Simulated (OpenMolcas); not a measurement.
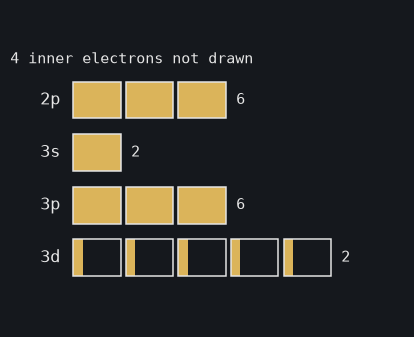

Fig. 1: The outer shells of the leading configuration of the lowest level: a box for each of the 2l + 1 orbitals, shaded by the share of the shell that is filled, with the electron count at the right.

## Cr⁴⁺ complex: multiconfigurational calculation

System: Cr⁴⁺ with 4 ligands (Br; tetrahedron, 2.32 Å), with no charges around it.
Method: state-averaged CASSCF, active space 2 electrons in the shell 3d, basis ANO-RCC-VTZP on the metal and ANO-RCC-VDZP on the ligands, DKH2 scalar Hamiltonian, spin-orbit coupling by RASSI with atomic mean-field integrals (OpenMolcas).

### The input
```
&GATEWAY
Coord
5

Cr 0.0 0.0 0.0
Br 1.339453 1.339453 1.339453
Br 1.339453 -1.339453 -1.339453
Br -1.339453 1.339453 -1.339453
Br -1.339453 -1.339453 1.339453
Basis=Cr.ANO-RCC-VTZP,Br.ANO-RCC-VDZP
Group=NoSym
NoMove
AngMom=0.0 0.0 0.0
AMFI
RICD
&SEWARD
&RASSCF
FileOrb=start.orb
Symmetry=1
Spin=3
nActEl=2 0 0
Inactive=81
Ras2=5
CIRoot=10 10 1
SDav=10
CIMx=300
Iter=150 100
PrWF=0.3
OrbListing=Nothing
MaxOrb=1
LevShft=1.0
>>> COPY $Project.JobIph JOB001
&RASSCF
FileOrb=start.orb
Symmetry=1
Spin=1
nActEl=2 0 0
Inactive=81
Ras2=5
CIRoot=15 15 1
SDav=15
CIMx=300
Iter=150 100
PrWF=0.3
OrbListing=Nothing
MaxOrb=0
LevShft=1.0
>>> COPY $Project.JobIph JOB002
&RASSI
NrOfJobIphs=2 10 15
1 2 3 4 5 6 7 8 9 10
1 2 3 4 5 6 7 8 9 10 11 12 13 14 15
IphNames
JOB001
JOB002
EJob
SpinOrbit
DIPRint=1.0
SOCoupling=1000.0
Subsets=2
Property=9
'ANGMOM' 1 'ANGMOM' 2 'ANGMOM' 3 'MLTPL  1' 1 'MLTPL  1' 2 'MLTPL  1' 3
'AMFI' 1 'AMFI' 2 'AMFI' 3
SOProperty=3
'ANGMOM' 1 'ANGMOM' 2 'ANGMOM' 3
```

The file start.orb holds starting orbitals from an earlier step. A driver script formed the levels outside the program, from RASSI's spin-orbit matrix and the active-space energies, averaged over the components of each term or state.

Hardware: 1 thread of AMD EPYC (Zen 3), 192 GiB of memory available, shared host.

Launched with:
```bash
OMP_NUM_THREADS=1 MOLCAS_MEM=2457 MOLCAS_PROJECT=a pymolcas a.inp > a.log  # once for each step of the input, in one work folder
```

### The program's output (extracts)
```
--- SEWARD ---
Basis set label: CR.ANO-RCC...6S5P3D2F1G.

      Electronic valence basis set:
      ------------------
      Associated Effective Charge  24.000000 au
      Associated Actual Charge     24.000000 au
      Nuclear Model: Point charge

      Shell  nPrim  nBasis  Cartesian Spherical Contaminant
         s      21       6        X
         p      15       5        X
         d      10       3                 X
         f       6       2                 X
         g       4       1                 X
                  Relativistic Douglas-Kroll-Hess integrals:
                    - DKH order of Hamiltonian: 2
                    - DKH order of Properties : 0
                  Atomic mean-field integrals
--- RASSCF ---
Wave function specifications:
      -----------------------------

      Number of closed shell electrons         162
      Number of electrons in active shells       2
      Max number of holes in RAS1 space          0
      Max nr of electrons in RAS3 space          0
      Number of inactive orbitals               81
      Number of active orbitals                  5
      Number of secondary orbitals              81
      Spin quantum number                      1.0
      State symmetry                             1
Orbital specifications:
      -----------------------

      Symmetry species                           1
                                                 a
      Frozen orbitals                            0
      Inactive orbitals                         81
      Active orbitals                            5
      RAS1 orbitals                              0
      RAS2 orbitals                              5
      RAS3 orbitals                              0
      Secondary orbitals                        81
      Deleted orbitals                           0
      Number of basis functions                167
      Number of CSFs                            10
      Number of root(s) required                10
      Iter CI   SX   CI       RASSCF       Energy    max ROT     max BLB   max BLB  Level Ln srch  Step   QN
          iter iter root      energy       change     param      element    value   shift minimum  type update
 Nr of preliminary CI iterations:   1
      Total energies have been shifted. Add               -11000.00 au
        1   1   16    0  -465.33201325    0.00E+00  -1.33E-01*   9 106 1 -5.14E-01*  1.68   0.00    SX    NO
        2   1   17    0  -466.23717385   -9.05E-01* -6.43E-02   52  83 1  1.01E-01*  1.31   0.00    SX    NO
        3   1   16    0  -466.63441716   -3.97E-01* -4.86E-02   52  83 1  8.77E-02*  1.02   0.00    SX    NO
        4   1   17    0  -466.80961672   -1.75E-01*  3.07E-02    9 106 1  7.15E-02*  0.79   0.00    SX    NO
        5   1   17    0  -466.86746876   -5.79E-02* -3.49E-02    9 106 1  4.15E-02*  0.70   1.77    QN   YES
        6   1   16    0  -466.89438577   -2.69E-02* -2.04E-02   22 103 1  9.29E-03*  0.69   1.34    QN   YES
        7   1   16    0  -466.89957609   -5.19E-03* -9.93E-03    7 104 1 -8.94E-03*  0.68   1.52    LS   YES
        8   1   16    0  -466.90026110   -6.85E-04*  1.97E-03    9 106 1 -1.24E-02*  0.68   1.07    QN   YES
        9   1   15    0  -466.90118411   -9.23E-04*  1.80E-03   22  84 1  2.93E-03*  0.68   1.94    LS   YES
       10   1   15    0  -466.90146788   -2.84E-04* -1.82E-03    9 106 1  8.97E-03*  0.68   1.04    QN   YES
        ...
       19   1    9    0  -466.90187221   -1.81E-07* -2.38E-05    9 131 1  5.86E-05   0.68   1.44    LS   YES
       20   1    9    0  -466.90187222   -1.68E-08* -1.03E-05    8  89 1 -5.90E-05   0.68   1.16    QN   YES
       21   1    8    0  -466.90187225   -2.21E-08*  6.33E-06    8  89 1 -1.63E-05   0.68   1.42    QN   YES
       22   1    7    0  -466.90187225   -7.35E-10  -1.62E-06    8 130 1 -3.56E-06   0.68   0.41    QN   YES
      Convergence after 22 iterations
       23   1    7    0  -466.90187224    9.22E-09  -1.62E-06    8  89 1  2.45E-06   0.68   0.41    QN   YES
      Natural orbitals and occupation numbers for root  1
      sym 1:  -0.000000  -0.000000   1.000000   0.000000   1.000000
      Natural orbitals and occupation numbers for root  2
      sym 1:   0.893952   0.106048   0.893952  -0.000000   0.106048
      Natural orbitals and occupation numbers for root  3
      sym 1:   0.079157   0.920843   0.079157  -0.000000   0.920843
::    RASSCF root number  1 Total energy: -11466.96185864
::    RASSCF root number  2 Total energy: -11466.92716313
::    RASSCF root number  3 Total energy: -11466.92716313
::    RASSCF root number  4 Total energy: -11466.92716313
::    RASSCF root number  5 Total energy: -11466.90189203
::    RASSCF root number  6 Total energy: -11466.90189203
::    RASSCF root number  7 Total energy: -11466.90189203
::    RASSCF root number  8 Total energy: -11466.85656609
::    RASSCF root number  9 Total energy: -11466.85656609
::    RASSCF root number 10 Total energy: -11466.85656609
--- RASSCF ---
Wave function specifications:
      -----------------------------

      Number of closed shell electrons         162
      Number of electrons in active shells       2
      Max number of holes in RAS1 space          0
      Max nr of electrons in RAS3 space          0
      Number of inactive orbitals               81
      Number of active orbitals                  5
      Number of secondary orbitals              81
      Spin quantum number                      0.0
      State symmetry                             1
Orbital specifications:
      -----------------------

      Symmetry species                           1
                                                 a
      Frozen orbitals                            0
      Inactive orbitals                         81
      Active orbitals                            5
      RAS1 orbitals                              0
      RAS2 orbitals                              5
      RAS3 orbitals                              0
      Secondary orbitals                        81
      Deleted orbitals                           0
      Number of basis functions                167
      Number of CSFs                            15
      Number of root(s) required                15
      Iter CI   SX   CI       RASSCF       Energy    max ROT     max BLB   max BLB  Level Ln srch  Step   QN
          iter iter root      energy       change     param      element    value   shift minimum  type update
 Nr of preliminary CI iterations:   1
      Total energies have been shifted. Add               -11000.00 au
        1   1   13    0  -466.84488742    0.00E+00  -1.36E-02   84  93 1 -9.29E-03*  0.72   0.00    SX    NO
        2   1   12    0  -466.84585848   -9.71E-04*  6.37E-03   84  93 1 -4.17E-03*  0.72   0.00    SX    NO
        3   1   12    0  -466.84615822   -3.00E-04*  3.58E-03   84  93 1 -2.35E-03*  0.72   0.00    SX    NO
        4   1   11    0  -466.84626735   -1.09E-04*  1.81E-03   75  84 1 -1.67E-03*  0.72   0.00    SX    NO
        5   1   11    0  -466.84631076   -4.34E-05*  2.67E-03   70 103 1  1.19E-03*  0.72   2.50    LS   YES
        6   1   10    0  -466.84633925   -2.85E-05* -6.78E-04   70 103 1  1.11E-03*  0.72   1.17    QN   YES
        7   1   10    0  -466.84634240   -3.14E-06* -2.68E-04   64 104 1 -4.12E-04*  0.72   0.83    QN   YES
        8   1    9    0  -466.84634354   -1.14E-06* -1.78E-04   70  87 1 -1.68E-04*  0.72   1.67    LS   YES
        9   1    8    0  -466.84634364   -9.94E-08*  9.42E-05   42 103 1  2.66E-04*  0.72   0.68    QN   YES
       10   1    8    0  -466.84634387   -2.27E-07* -4.70E-05   70  87 1 -7.16E-05   0.72   1.37    QN   YES
       11   1    7    0  -466.84634390   -3.58E-08*  2.11E-05   75  84 1 -2.45E-05   0.72   1.23    QN   YES
       12   1    6    0  -466.84634391   -7.77E-09  -2.63E-05   75  84 1 -2.13E-05   0.72   1.77    QN   YES
      Convergence after 12 iterations
       13   1    6    0  -466.84634391   -1.35E-09  -2.63E-05   75  84 1 -1.14E-05   0.72   1.77    QN   YES
      Natural orbitals and occupation numbers for root  1
      sym 1:   0.951745   0.951745   0.006661   0.027949   0.061900
      Natural orbitals and occupation numbers for root  2
      sym 1:   0.951745   0.951745   0.057679   0.036391   0.002440
      Natural orbitals and occupation numbers for root  3
      sym 1:   0.524066   0.643673   0.109967   0.282111   0.440183
::    RASSCF root number  1 Total energy: -11466.89562260
::    RASSCF root number  2 Total energy: -11466.89562260
::    RASSCF root number  3 Total energy: -11466.86989778
::    RASSCF root number  4 Total energy: -11466.86989778
::    RASSCF root number  5 Total energy: -11466.86989778
::    RASSCF root number  6 Total energy: -11466.85743290
::    RASSCF root number  7 Total energy: -11466.85385404
::    RASSCF root number  8 Total energy: -11466.85385404
::    RASSCF root number  9 Total energy: -11466.85385404
::    RASSCF root number 10 Total energy: -11466.83290004
::    RASSCF root number 11 Total energy: -11466.83290004
::    RASSCF root number 12 Total energy: -11466.82502056
::    RASSCF root number 13 Total energy: -11466.82502056
::    RASSCF root number 14 Total energy: -11466.82502056
::    RASSCF root number 15 Total energy: -11466.73436326
--- RASSI ---
SPIN-FREE ENERGIES:
  (Shifted by EMIN (a.u.) =     -11466.9618586439)

 SF State       Relative EMIN(au)   Rel lowest level(eV)    D:o, cm**(-1)

     1             0.0000000000        0.0000000000              0.0000
     2             0.0346955162        0.9441130924           7614.7856
     3             0.0346955162        0.9441130924           7614.7856
     4             0.0346955162        0.9441130924           7614.7856
     5             0.0599666122        1.6317746460          13161.1501
     6             0.0599666122        1.6317746460          13161.1501
     7             0.0599666122        1.6317746460          13161.1501
    11             0.0662360361        1.8023743616          14537.1296
    12             0.0662360361        1.8023743616          14537.1296
    13             0.0919608571        2.5023824022          20183.0752
    14             0.0919608571        2.5023824022          20183.0752
    15             0.0919608571        2.5023824022          20183.0752
    16             0.1044257376        2.8415690807          22918.8003
     8             0.1052925578        2.8651564589          23109.0453
     9             0.1052925578        2.8651564589          23109.0453
    10             0.1052925578        2.8651564589          23109.0453
    17             0.1080046011        2.9389549177          23704.2700
    18             0.1080046011        2.9389549177          23704.2700
    19             0.1080046011        2.9389549177          23704.2700
    20             0.1289586005        3.5091422883          28303.1413
    21             0.1289586005        3.5091422883          28303.1413
    22             0.1368380792        3.7235538266          30032.4870
    23             0.1368380792        3.7235538266          30032.4870
    24             0.1368380799        3.7235538455          30032.4871
    25             0.2274953745        6.1904645041          49929.4635
     Dipole printing threshold changed to   1.00000000E+00

++ Dipole transition strengths (spin-free states):
   -----------------------------------------------
     for osc. strength at least  1.00000000E+00

  ( Max oscillator strength is only    2.2486842739577596E-003 )
--
Eigenvalues of complex Hamiltonian:
   -----------------------------------
  (Shifted by EMIN (a.u.) =     -11466.9618586439)

 SO State       Relative EMIN(au)   Rel lowest level(eV)    D:o, cm**(-1)

     1            -0.0000410138        0.0000000000              0.0000
     2            -0.0000410138        0.0000000000              0.0000
     3            -0.0000410138        0.0000000000              0.0000
     4             0.0343759820        0.9365341658           7553.6575
     5             0.0343759820        0.9365341658           7553.6575
     6             0.0344127348        0.9375342608           7561.7238
     7             0.0344127348        0.9375342608           7561.7238
     8             0.0344127348        0.9375342609           7561.7238
     9             0.0349766690        0.9528796939           7685.4930
    10             0.0349766690        0.9528796939           7685.4930
    11             0.0349766690        0.9528796938           7685.4930
    12             0.0352276010        0.9597078991           7740.5662
    13             0.0595925044        1.6227106989          13088.0444
    14             0.0595925045        1.6227106989          13088.0444
    15             0.0596281046        1.6236794297          13095.8578
    16             0.0596281046        1.6236794296          13095.8578
    17             0.0596281046        1.6236794296          13095.8578
    18             0.0602608728        1.6408979285          13234.7343
    19             0.0602608728        1.6408979285          13234.7343
    20             0.0602608728        1.6408979285          13234.7343
    21             0.0605214056        1.6479873876          13291.9147
    22             0.0663155938        1.8056552789          14563.5920
    23             0.0663155938        1.8056552789          14563.5920
    24             0.0919855911        2.5041714925          20197.5052
    25             0.0919855911        2.5041714925          20197.5052
    26             0.0919855911        2.5041714925          20197.5052
    27             0.1033118203        2.8123738897          22683.3252
    28             0.1046174973        2.8479031704          22969.8882
    29             0.1046174973        2.8479031704          22969.8882
    30             0.1046174973        2.8479031705          22969.8882
    31             0.1052930777        2.8662866506          23118.1609
    32             0.1058489591        2.8814129517          23240.1628
    33             0.1058489591        2.8814129517          23240.1628
    34             0.1058654842        2.8818626246          23243.7896
    35             0.1058654842        2.8818626245          23243.7896
    36             0.1058654842        2.8818626245          23243.7896
    37             0.1081360976        2.9436491632          23742.1317
    38             0.1081360977        2.9436491633          23742.1317
    39             0.1081360976        2.9436491632          23742.1317
    40             0.1290162836        3.5118279667          28324.8028
    41             0.1290162836        3.5118279667          28324.8028
Weights of the five most important spin-orbit-free states for each spin-orbit state.

 SO State  Total energy (au)           Spin-free states, spin, and weights
 -------------------------------------------------------------------------------------------------------
    1        -0.000041       1 1.0  0.9989    3 1.0  0.0005    2 1.0  0.0003    4 1.0  0.0002   14 0.0  0.0000
    2        -0.000041       1 1.0  0.9989    2 1.0  0.0005    4 1.0  0.0004    3 1.0  0.0001   15 0.0  0.0000
    3        -0.000041       1 1.0  0.9989    3 1.0  0.0004    4 1.0  0.0003    2 1.0  0.0002   13 0.0  0.0000
    4         0.034376       4 1.0  0.6416    2 1.0  0.2010    3 1.0  0.1562   11 0.0  0.0007    9 1.0  0.0002
    5         0.034376       3 1.0  0.5096    2 1.0  0.4649    4 1.0  0.0243   12 0.0  0.0007    8 1.0  0.0002
    6         0.034413       4 1.0  0.4967    3 1.0  0.4844    2 1.0  0.0186    9 1.0  0.0001   17 0.0  0.0001
    7         0.034413       4 1.0  0.4893    2 1.0  0.4740    3 1.0  0.0364   18 0.0  0.0001    8 1.0  0.0001
    8         0.034413       2 1.0  0.5071    3 1.0  0.4789    4 1.0  0.0137    9 1.0  0.0001   10 1.0  0.0001
    9         0.034977       4 1.0  0.4923    3 1.0  0.3289    2 1.0  0.1775    1 1.0  0.0010    8 1.0  0.0001
   10         0.034977       4 1.0  0.4457    2 1.0  0.3362    3 1.0  0.2169    1 1.0  0.0010   24 0.0  0.0001
   11         0.034977       2 1.0  0.4851    3 1.0  0.4529    4 1.0  0.0608    1 1.0  0.0010    9 1.0  0.0001
   12         0.035228       4 1.0  0.3333    3 1.0  0.3333    2 1.0  0.3333    6 1.0  0.0000   11 0.0  0.0000
```

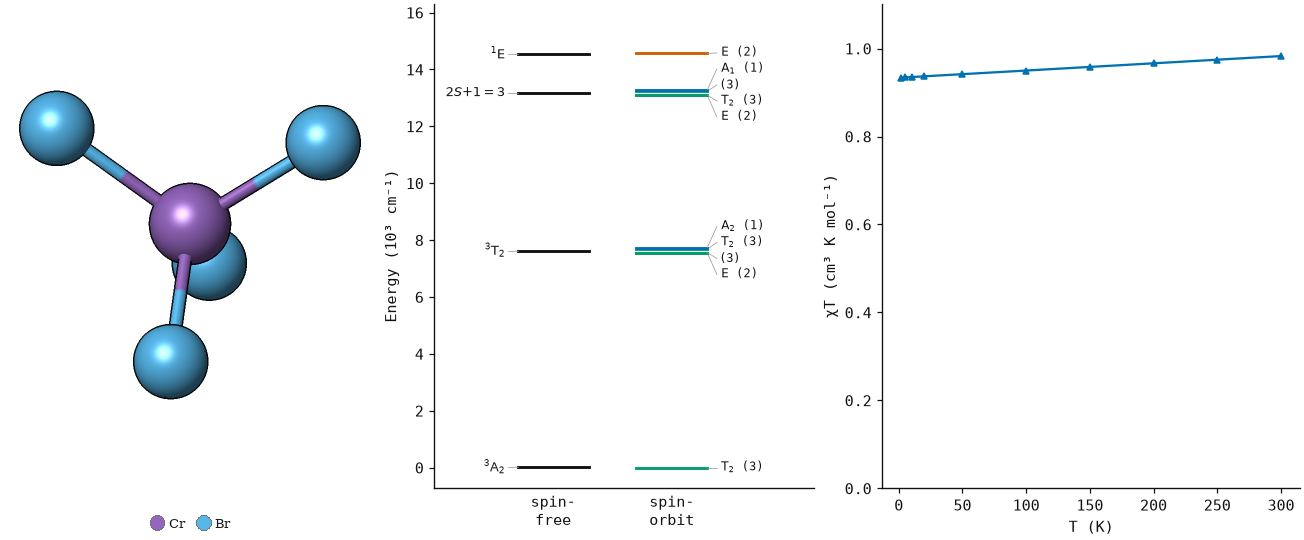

Fig. 2: Cr⁴⁺ (3d²) with 4 ligands, Br⁻, at 2.32 Å (arrangement: tetrahedron, Td), and its levels and susceptibility. Labels give the representation in O, Td, D4 or D3 as the site allows (double group for half-integer spin) where it could be assigned and, in brackets, the degeneracy; spin-free states, where drawn, share the zero of the spin-orbit levels. Powder susceptibility by Van Vleck's formula. The ground level is T₂, 3-fold degenerate, 100 % from states of spin multiplicity 3. The next level lies at 7,550 cm⁻¹ (E). The lowest spin-free state is ³A₂; of the same spin there follows at 7,610 cm⁻¹ (³T₂) above it. χT is 0.934 cm³ K mol⁻¹ at 2 K and 0.983 at 300 K, an effective moment of 2.80 μB. The active orbitals hold 76 to 92 % metal character (Löwdin), and the Mulliken charge of the metal is +0.48.

### Results in brief

- outcome: converged
- energy of the lowest spin-free term: −11466.96186 hartree
- energy of the lowest spin-orbit level: −11466.96190 hartree
- largest spread among components of a term: 0.0 cm⁻¹
- wall time: 2.3 min
- peak memory: 0.28 GiB

### Remarks

Without dynamic correlation the splittings between terms come out too large, often by 20 to 50 %. To bear in mind: covalent bonds, ligand orbitals missing from the active space; distances are set from ionic radii, not optimised.
